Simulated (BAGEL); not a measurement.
**B3LYP/def2-SVP (density fitting with cc-pvqz-jkfit) run of C5H10 (cyclopentane)**

What is the energy change on altering one bond length of C5H10 (cyclopentane) at B3LYP/def2-SVP (density fitting with cc-pvqz-jkfit)? 

The results are computed with BAGEL 1.2.2.

2 further runs of the same task are left out: 1 that didn't finish, 1 set aside as unsound or not needed.

**1. The system as given**

The species is C5H10 (15 atoms), meant as a singlet with charge 0. As SMILES, `C1CCCC1`. The shape is that of a PBE0-D4/def2-TZVP optimisation. This is one conformer, not always the lowest.

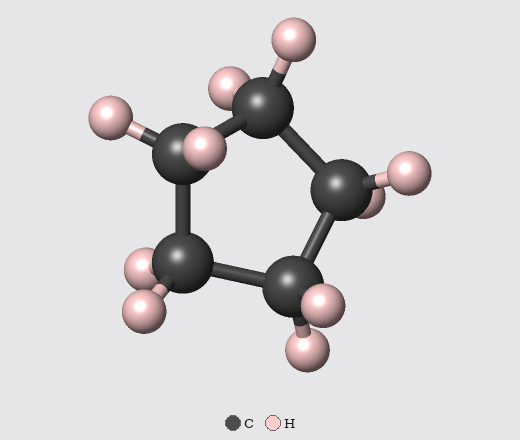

Viewed from a chosen angle; carbon dark grey, hydrogen pink.

**2. A single-point energy at B3LYP/def2-SVP (density fitting with cc-pvqz-jkfit)**

input.json reads:

```json
{ "bagel": [

{
  "title": "molecule",
  "basis": "svp",
  "df_basis": "cc-pvqz-jkfit",
  "angstrom": true,
  "geometry": [
    { "atom": "C", "xyz": [   -0.794590,    0.948170,    0.314450 ] },
    { "atom": "C", "xyz": [   -0.271830,   -0.143960,    1.238930 ] },
    { "atom": "C", "xyz": [    0.988900,   -0.629360,    0.524780 ] },
    { "atom": "C", "xyz": [    0.674440,   -0.503780,   -0.980570 ] },
    { "atom": "C", "xyz": [   -0.612780,    0.340830,   -1.075540 ] },
    { "atom": "H", "xyz": [   -1.826570,    1.239710,    0.522360 ] },
    { "atom": "H", "xyz": [   -0.173440,    1.844960,    0.419210 ] },
    { "atom": "H", "xyz": [   -1.007220,   -0.954150,    1.300160 ] },
    { "atom": "H", "xyz": [   -0.080320,    0.200470,    2.257690 ] },
    { "atom": "H", "xyz": [    1.827570,    0.022090,    0.787630 ] },
    { "atom": "H", "xyz": [    1.274390,   -1.643240,    0.812310 ] },
    { "atom": "H", "xyz": [    0.532290,   -1.483420,   -1.441640 ] },
    { "atom": "H", "xyz": [    1.501870,   -0.028800,   -1.511900 ] },
    { "atom": "H", "xyz": [   -0.565460,    1.093910,   -1.864690 ] },
    { "atom": "H", "xyz": [   -1.467270,   -0.303400,   -1.303200 ] }
  ]
},
{ "title": "ks", "xc_func": "b3lyp" },
{ "title": "print", "file": "orbitals.molden", "orbitals": true }

]}
```

On the command line:

```bash
$ BAGEL_NUM_THREADS=1 BAGEL input.json > input.out
```

Standard output:

```text
* using 1 threads per process

  ===============================================================
  ===============================================================

  *** Geometry ***

  { "atom" : "C", "xyz" : [     -1.501557,      1.791782,      0.594224 ] },
  { "atom" : "C", "xyz" : [     -0.513684,     -0.272045,      2.341238 ] },
  { "atom" : "C", "xyz" : [      1.868750,     -1.189318,      0.991690 ] },
  { "atom" : "C", "xyz" : [      1.274507,     -0.952006,     -1.853009 ] },
  { "atom" : "C", "xyz" : [     -1.157986,      0.644075,     -2.032476 ] },
  { "atom" : "H", "xyz" : [     -3.451717,      2.342712,      0.987117 ] },
  { "atom" : "H", "xyz" : [     -0.327754,      3.486469,      0.792192 ] },
  { "atom" : "H", "xyz" : [     -1.903370,     -1.803082,      2.456946 ] },
  { "atom" : "H", "xyz" : [     -0.151783,      0.378833,      4.266416 ] },
  { "atom" : "H", "xyz" : [      3.453607,      0.041744,      1.488405 ] },
  { "atom" : "H", "xyz" : [      2.408248,     -3.105274,      1.535043 ] },
  { "atom" : "H", "xyz" : [      1.005882,     -2.803258,     -2.724305 ] },
  { "atom" : "H", "xyz" : [      2.838123,     -0.054424,     -2.857077 ] },
  { "atom" : "H", "xyz" : [     -1.068565,      2.067190,     -3.523753 ] },
  { "atom" : "H", "xyz" : [     -2.772738,     -0.573343,     -2.462691 ] },

  Number of auxiliary basis functions:     1040

  Since a DF basis is specified, we compute 2- and 3-index integrals:
    o Being stored without compression. Storage requirement is 0.120 GB

  Number of basis functions:      120
  Number of electrons      :       40

    * METHOD: MOLECULE                             1.15

  *** Kohn-Sham DFT ***

    * Removing 33326 points whose weight is below 1.00e-10
    * Grid points: 190264

  === Nuclear Repulsion ===
   188.3676439413

       - DIIS with orbital gradients will be used.

  === KS iteration (b3lyp / svp) ===
      0       -155.80809454          0.13940871           0.79
      1       -163.24680833          0.11604609           0.76
      2       -167.05941354          0.14700044           0.76
      3       -193.55017108          0.05374921           0.76
      4       -195.35617212          0.03942891           0.75
      5       -195.65559468          0.03220821           0.77
      6       -196.31046899          0.01121750           0.76
      7       -196.41026855          0.00222542           0.77
      8       -196.41412730          0.00023614           0.77
      9       -196.41416557          0.00006379           0.77
     10       -196.41416824          0.00002680           0.77
     11       -196.41416876          0.00000958           0.78
     12       -196.41416882          0.00000080           0.78
     13       -196.41416882          0.00000020           0.76
     14       -196.41416882          0.00000008           0.79
     15       -196.41416882          0.00000002           0.77
     16       -196.41416882          0.00000000           0.78
    * SCF iteration converged.

    * Permanent dipole moment:
           (    0.001403,    -0.001039,    -0.001891) a.u.

    * METHOD: KS                                  14.38

    * METHOD: PRINT                                0.01

  ===============================================================
```

It took 16 s on 1 thread of Intel Xeon 6975P-C (Granite Rapids), shared host; peak memory 1 GiB.

**3. The distorted shape, same level**

calc.json reads:

```json
{ "bagel" : [

{
  "title" : "molecule",
  "basis" : "svp",
  "df_basis" : "cc-pvqz-jkfit",
  "angstrom" : true,
  "geometry" : [
    { "atom" : "C", "xyz" : [      -0.947800,       0.672623,      -0.500567 ] },
    { "atom" : "C", "xyz" : [      -0.425040,      -0.419507,       0.423913 ] },
    { "atom" : "C", "xyz" : [       0.835690,      -0.904907,      -0.290237 ] },
    { "atom" : "C", "xyz" : [       0.521230,      -0.779327,      -1.795587 ] },
    { "atom" : "C", "xyz" : [      -0.765990,       0.065283,      -1.890557 ] },
    { "atom" : "H", "xyz" : [      -1.979780,       0.964163,      -0.292657 ] },
    { "atom" : "H", "xyz" : [      -0.326650,       1.569413,      -0.395807 ] },
    { "atom" : "H", "xyz" : [      -1.160430,      -1.229697,       0.485143 ] },
    { "atom" : "H", "xyz" : [      -0.080320,       0.200470,       2.257690 ] },
    { "atom" : "H", "xyz" : [       1.674360,      -0.253457,      -0.027387 ] },
    { "atom" : "H", "xyz" : [       1.121180,      -1.918787,      -0.002707 ] },
    { "atom" : "H", "xyz" : [       0.379080,      -1.758967,      -2.256657 ] },
    { "atom" : "H", "xyz" : [       1.348660,      -0.304347,      -2.326917 ] },
    { "atom" : "H", "xyz" : [      -0.718670,       0.818363,      -2.679707 ] },
    { "atom" : "H", "xyz" : [      -1.620480,      -0.578947,      -2.118217 ] }
  ]
},

{ "title" : "ks", "xc_func" : "b3lyp" },

{ "title" : "print", "file" : "orbitals.molden", "orbitals" : true }

]}
```

On the command line:

```bash
$ BAGEL_NUM_THREADS=1 BAGEL calc.json > calc.out
```

Standard output:

```text
* using 1 threads per process

  ===============================================================
  ===============================================================

  *** Geometry ***

  { "atom" : "C", "xyz" : [     -1.791082,      1.271073,     -0.945935 ] },
  { "atom" : "C", "xyz" : [     -0.803209,     -0.792753,      0.801079 ] },
  { "atom" : "C", "xyz" : [      1.579225,     -1.710026,     -0.548468 ] },
  { "atom" : "C", "xyz" : [      0.984982,     -1.472715,     -3.393168 ] },
  { "atom" : "C", "xyz" : [     -1.447511,      0.123367,     -3.572635 ] },
  { "atom" : "H", "xyz" : [     -3.741242,      1.822004,     -0.553042 ] },
  { "atom" : "H", "xyz" : [     -0.617279,      2.965761,     -0.747967 ] },
  { "atom" : "H", "xyz" : [     -2.192895,     -2.323791,      0.916787 ] },
  { "atom" : "H", "xyz" : [     -0.151783,      0.378833,      4.266416 ] },
  { "atom" : "H", "xyz" : [      3.164082,     -0.478964,     -0.051754 ] },
  { "atom" : "H", "xyz" : [      2.118723,     -3.625982,     -0.005115 ] },
  { "atom" : "H", "xyz" : [      0.716357,     -3.323966,     -4.264464 ] },
  { "atom" : "H", "xyz" : [      2.548598,     -0.575132,     -4.397236 ] },
  { "atom" : "H", "xyz" : [     -1.358089,      1.546482,     -5.063912 ] },
  { "atom" : "H", "xyz" : [     -3.062263,     -1.094051,     -4.002850 ] },

  Number of auxiliary basis functions:     1040

  Since a DF basis is specified, we compute 2- and 3-index integrals:
    o Being stored without compression. Storage requirement is 0.120 GB

  Number of basis functions:      120
  Number of electrons      :       40

    * METHOD: MOLECULE                             1.13

  *** Kohn-Sham DFT ***

    * Removing 32388 points whose weight is below 1.00e-10
    * Grid points: 191202

  === Nuclear Repulsion ===
   185.6697812513

       - DIIS with orbital gradients will be used.

  === KS iteration (b3lyp / svp) ===
      0       -155.54293382          0.13864168           0.78
      1       -161.02399255          0.11313000           0.78
      2       -166.02999211          0.14556539           0.77
      3       -192.49582737          0.05800968           0.78
      4       -194.57684836          0.04441203           0.78
      5       -195.14887910          0.03756778           0.79
      6       -195.58990028          0.02835564           0.79
      7       -196.20670811          0.00777211           0.78
      8       -196.26267662          0.00494651           0.77
      9       -196.29434920          0.00063155           0.78
     10       -196.29474334          0.00026142           0.78
     11       -196.29480588          0.00004125           0.80
     12       -196.29480718          0.00001375           0.77
     13       -196.29480745          0.00000316           0.79
     14       -196.29480745          0.00000263           0.78
     15       -196.29480745          0.00000080           0.79
     16       -196.29480745          0.00000008           0.79
     17       -196.29480745          0.00000003           0.78
     18       -196.29480745          0.00000001           0.78
     19       -196.29480745          0.00000000           0.78
    * SCF iteration converged.

    * Permanent dipole moment:
           (    0.028655,     0.107632,     0.615749) a.u.

    * METHOD: KS                                  16.96

    * METHOD: PRINT                                0.01

  ===============================================================
```

Wall time 18 s (1 thread of Intel Xeon 6975P-C (Granite Rapids), shared host); peak memory 1 GiB.

**4. What came out**

Level: B3LYP/def2-SVP (density fitting with cc-pvqz-jkfit).

```
                                                         quantity          value
                                        first shape: total energy  -196.41417 Eh
                                       first shape: dipole moment         0.01 D
                                         first shape: HOMO energy       -8.49 eV
                                         first shape: LUMO energy        1.36 eV
                                       first shape: HOMO–LUMO gap        9.85 eV
                                    distorted shape: total energy  -196.29481 Eh
                                   distorted shape: dipole moment         1.59 D
                                     distorted shape: HOMO energy       -7.17 eV
                                     distorted shape: LUMO energy       -1.51 eV
                                   distorted shape: HOMO–LUMO gap        5.65 eV
energy change with the C2–H9 bond stretched from 1.092 to 1.966 Å       3.248 eV
```

What this shows: With the C2–H9 bond stretched from 1.092 to 1.966 Å the energy rises by 3.25 eV (75 kcal/mol). The first shape isn't relaxed at this level, so the change isn't measured from a minimum. A restricted reference can't describe the breaking bond well at this length.
